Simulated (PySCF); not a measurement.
**C₄H₁₂Cl₄O₂Si: a changed input and its effect**

System: C₄H₁₂Cl₄O₂Si (trans-Si(OMe2)2Cl4).
Method of the first run: GIAO wB97X-D/pcSseg-1 NMR shielding, non-relativistic, gas phase (PySCF 2.14.0).

The geometry comes from this level: PBE0-D3(BJ)/def2-SVP. Text and figures count atoms from 1; the logs count them from 0 in places.

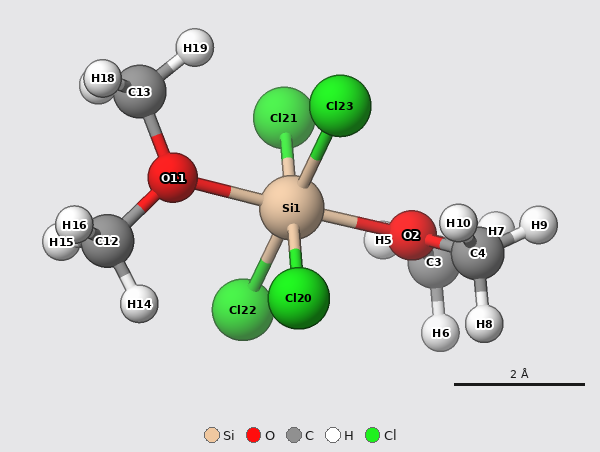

The structure as given in the input (ball-and-stick view, seen at a tilt; atoms are numbered from 1 in the order of the input). Bond lengths as drawn: Cl–Si 2.16 to 2.17 Å, C–H 1.09 to 1.10 Å, C–O 1.43 Å and O–Si 1.97 Å.

**Input, the first run**
```
{"job": {"kind": "nmr", "xc": "wB97X-D", "basis": "pcSseg-1", "pop": false}, "charge": 0, "multiplicity": 1}
Si    -0.012245    -0.066981     0.002623
O      0.226384    -0.102553     1.961808
C     -0.425027     0.826804     2.828688
C      1.310117    -0.791025     2.586617
H     -1.288462     1.230074     2.292926
H      0.269933     1.636212     3.095931
H     -0.757221     0.284078     3.725489
H      2.127709    -0.086647     2.797707
H      0.935673    -1.246260     3.514786
H      1.648187    -1.569586     1.897268
O     -0.256063    -0.077513    -1.955173
C      0.362452     0.874548    -2.819965
C     -1.266554    -0.851156    -2.601159
H      1.147304     1.379953    -2.251432
H     -0.387653     1.602245    -3.163165
H      0.801086     0.335384    -3.672365
H     -2.109391    -0.200942    -2.877639
H     -0.825555    -1.319252    -3.493250
H     -1.595866    -1.620844    -1.898081
Cl     2.130769     0.017290    -0.285043
Cl    -2.155208    -0.134531     0.289735
Cl    -0.084803     2.098001     0.021333
Cl     0.061713    -2.227667    -0.019368
```

The first line tells a small driver script what to run in PySCF; the rest is the geometry in Å.

Launched with:
```bash
OMP_NUM_THREADS=2 python <driver script> task.json out
```

Hardware: 2 CPU threads, shared host.

**Output (the first run)**
```
coarse grid: 22080 points
cycle   1  E = -2440.0425301093  dE =  1.354e+00  |g| = 7.505e-01  |ddm| = 4.060e+00
cycle   2  E = -2440.0942315670  dE = -5.170e-02  |g| = 6.894e-01  |ddm| = 1.475e+00
cycle   3  E = -2440.1874402700  dE = -9.321e-02  |g| = 5.705e-02  |ddm| = 6.645e-01
cycle   4  E = -2440.1881008328  dE = -6.606e-04  |g| = 2.736e-02  |ddm| = 7.370e-02
cycle   5  E = -2440.1882351548  dE = -1.343e-04  |g| = 7.891e-03  |ddm| = 2.738e-02
cycle   6  E = -2440.1882456858  dE = -1.053e-05  |g| = 3.674e-03  |ddm| = 1.081e-02
cycle   7  E = -2440.1882487511  dE = -3.065e-06  |g| = 4.428e-04  |ddm| = 3.440e-03
final grid: 190624 points
cycle   8  E = -2440.2918135234  dE = -3.086e-04  |g| = 8.085e-03  |ddm| = 4.935e-02
cycle   9  E = -2440.2918226944  dE = -9.171e-06  |g| = 6.152e-03  |ddm| = 1.512e-02
cycle  10  E = -2440.2918292606  dE = -6.566e-06  |g| = 9.185e-04  |ddm| = 5.178e-03
cycle  11  E = -2440.2918293919  dE = -1.313e-07  |g| = 5.496e-04  |ddm| = 1.036e-03
cycle  12  E = -2440.2918294425  dE = -5.057e-08  |g| = 1.037e-04  |ddm| = 4.416e-04
cycle  13  E = -2440.2918294449  dE = -2.385e-09  |g| = 4.749e-05  |ddm| = 1.625e-04
cycle  14  E = -2440.2918294455  dE = -5.871e-10  |g| = 6.826e-06  |ddm| = 6.397e-05
converged SCF energy = -2440.2918294455

GIAO shielding tensors (ppm)
atom      isotropic    diamagn.    paramagn.     s11        s22        s33       span
  0 Si     462.298     867.523    -405.225    439.814    440.361    506.720     66.907
  1 O      273.071     406.607    -133.536    226.775    233.091    359.346    132.571
  2 C      120.777     243.059    -122.282     90.758     97.709    173.862     83.104
  3 C      120.931     242.816    -121.885     91.061     97.671    174.061     83.001
  4 H       26.203      29.464      -3.261     21.305     26.617     30.686      9.381
  5 H       28.042      28.740      -0.697     23.757     25.503     34.866     11.108
  6 H       28.323      28.020       0.303     24.283     25.122     35.563     11.280
  7 H       27.978      28.688      -0.710     23.559     25.612     34.762     11.203
  8 H       28.336      27.832       0.504     24.238     25.209     35.561     11.322
  9 H       26.212      29.301      -3.089     21.253     26.591     30.794      9.541
 10 O      273.196     406.853    -133.657    226.146    233.509    359.933    133.787
 11 C      121.132     243.088    -121.956     92.084     97.026    174.287     82.203
 12 C      121.152     242.713    -121.561     92.273     97.002    174.179     81.906
 13 H       26.176      29.514      -3.338     21.377     26.577     30.574      9.197
 14 H       28.130      28.614      -0.484     24.048     25.259     35.082     11.034
 15 H       28.291      28.124       0.167     24.399     24.933     35.540     11.141
 16 H       28.051      28.547      -0.497     23.797     25.399     34.957     11.160
 17 H       28.318      27.847       0.471     24.352     25.058     35.545     11.193
 18 H       26.160      29.276      -3.116     21.320     26.514     30.648      9.328
 19 Cl     676.560    1151.713    -475.153    348.865    713.317    967.499    618.634
 20 Cl     678.702    1151.587    -472.885    350.477    714.691    970.939    620.463
 21 Cl     669.556    1152.015    -482.459    342.886    707.820    957.962    615.076
 22 Cl     687.206    1151.227    -464.021    356.104    723.192    982.323    626.219
```

The input of the second run differs as follows (lines with − go, lines with + come):
```diff
-"xc": "wB97X-D"
+"xc": "PBE0"
-"pop": false
```

How does the second run compare with the first run?

The total energies belong to different methods, so their difference says nothing on which is more stable or more accurate. The HOMO goes from −9.23 to −7.33 eV. The LUMO goes from 1.23 to −0.53 eV. Of all shieldings, the largest change is that of Cl22, by −13.3 ppm. The functional changes from wB97X-D to PBE0. The number of SCF iterations is the same.

**Output (the second run)**
```
coarse grid: 22080 points
cycle   1  E = -2439.1316247826  dE =  1.118e+00  |g| = 6.596e-01  |ddm| = 4.135e+00
cycle   2  E = -2439.1037477713  dE =  2.788e-02  |g| = 7.923e-01  |ddm| = 1.560e+00
cycle   3  E = -2439.2360613674  dE = -1.323e-01  |g| = 8.798e-02  |ddm| = 8.736e-01
cycle   4  E = -2439.2377543953  dE = -1.693e-03  |g| = 3.009e-02  |ddm| = 1.278e-01
cycle   5  E = -2439.2379372855  dE = -1.829e-04  |g| = 1.064e-02  |ddm| = 4.074e-02
cycle   6  E = -2439.2379574241  dE = -2.014e-05  |g| = 3.798e-03  |ddm| = 1.142e-02
cycle   7  E = -2439.2379598407  dE = -2.417e-06  |g| = 2.626e-04  |ddm| = 2.903e-03
final grid: 190624 points
cycle   8  E = -2439.3192140352  dE = -5.415e-05  |g| = 1.625e-02  |ddm| = 3.074e-02
cycle   9  E = -2439.3191736758  dE =  4.036e-05  |g| = 2.236e-02  |ddm| = 1.984e-02
cycle  10  E = -2439.3192564404  dE = -8.276e-05  |g| = 2.507e-03  |ddm| = 1.251e-02
cycle  11  E = -2439.3192576608  dE = -1.220e-06  |g| = 5.188e-04  |ddm| = 2.695e-03
cycle  12  E = -2439.3192577236  dE = -6.276e-08  |g| = 1.112e-04  |ddm| = 6.484e-04
cycle  13  E = -2439.3192577264  dE = -2.791e-09  |g| = 3.430e-05  |ddm| = 1.607e-04
cycle  14  E = -2439.3192577266  dE = -2.660e-10  |g| = 6.548e-06  |ddm| = 3.629e-05
converged SCF energy = -2439.3192577266

GIAO shielding tensors (ppm)
atom      isotropic    diamagn.    paramagn.     s11        s22        s33       span
  0 Si     458.664     867.342    -408.678    436.700    437.274    502.017     65.318
  1 O      269.199     405.794    -136.596    221.203    229.052    357.341    136.137
  2 C      121.014     243.358    -122.344     90.894     97.881    174.267     83.372
  3 C      121.188     243.120    -121.932     91.207     97.863    174.493     83.286
  4 H       26.048      29.279      -3.231     21.116     26.477     30.552      9.436
  5 H       27.938      28.604      -0.666     23.615     25.446     34.752     11.137
  6 H       28.227      27.940       0.287     24.204     25.007     35.469     11.265
  7 H       27.870      28.551      -0.681     23.412     25.554     34.643     11.230
  8 H       28.239      27.755       0.485     24.161     25.091     35.466     11.306
  9 H       26.058      29.125      -3.067     21.065     26.446     30.662      9.597
 10 O      269.309     406.049    -136.739    220.548    229.447    357.934    137.386
 11 C      121.343     243.357    -122.014     92.175     97.240    174.616     82.441
 12 C      121.397     243.007    -121.610     92.401     97.230    174.560     82.159
 13 H       26.021      29.316      -3.294     21.185     26.438     30.441      9.256
 14 H       28.029      28.482      -0.453     23.910     25.202     34.975     11.065
 15 H       28.196      28.034       0.161     24.320     24.820     35.448     11.128
 16 H       27.948      28.416      -0.468     23.654     25.342     34.847     11.193
 17 H       28.221      27.764       0.457     24.276     24.938     35.449     11.173
 18 H       26.004      29.096      -3.092     21.128     26.372     30.514      9.386
 19 Cl     664.140    1151.292    -487.151    328.735    704.475    959.211    630.476
 20 Cl     666.500    1151.173    -484.673    330.390    706.165    962.945    632.555
 21 Cl     656.290    1151.580    -495.290    322.314    697.845    948.712    626.399
 22 Cl     676.011    1150.825    -474.814    336.424    716.278    975.331    638.908
```

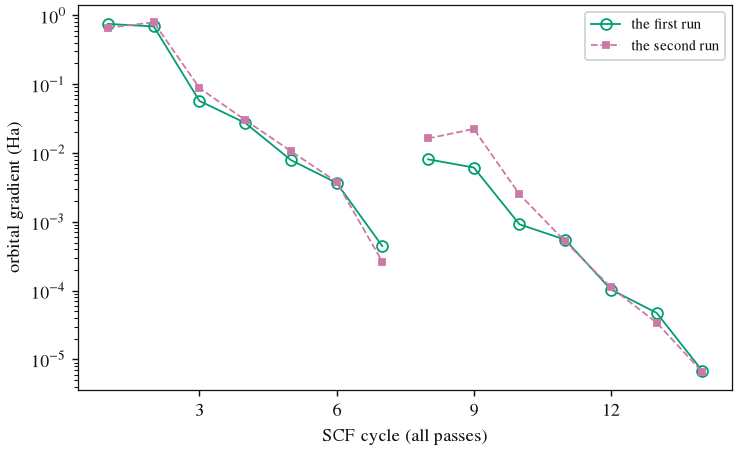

Convergence of the two runs: orbital gradient against the SCF cycle. A break in a curve parts two SCF passes (coarse and final grid). The first run takes 14 cycles in all, and the second run takes 14.

**The two runs side by side**

| quantity | the first run | the second run |
| --- | --- | --- |
| outcome | converged | converged |
| total energy (hartree) | −2440.291829 | −2439.319258 |
| HOMO (eV) | −9.23 | −7.33 |
| LUMO (eV) | 1.23 | −0.53 |
| dipole moment (D) | 0.38 | 0.36 |
| shielding of Si1 (ppm) | 462.3 | 458.7 |
| shielding of O2 (ppm) | 273.1 | 269.2 |
| shielding of O11 (ppm) | 273.2 | 269.3 |
| shielding of Cl20 (ppm) | 676.6 | 664.1 |
| shielding of Cl21 (ppm) | 678.7 | 666.5 |
| shielding of Cl22 (ppm) | 669.6 | 656.3 |
| shielding of Cl23 (ppm) | 687.2 | 676.0 |
| SCF iterations | 14 | 14 |
| basis functions | 282 | 282 |
| wall time (shared host) | 99 s | 91 s |

Hardware for the timed runs behind this: 2 threads of Intel Xeon Platinum 8259CL. The machines were shared with other jobs.
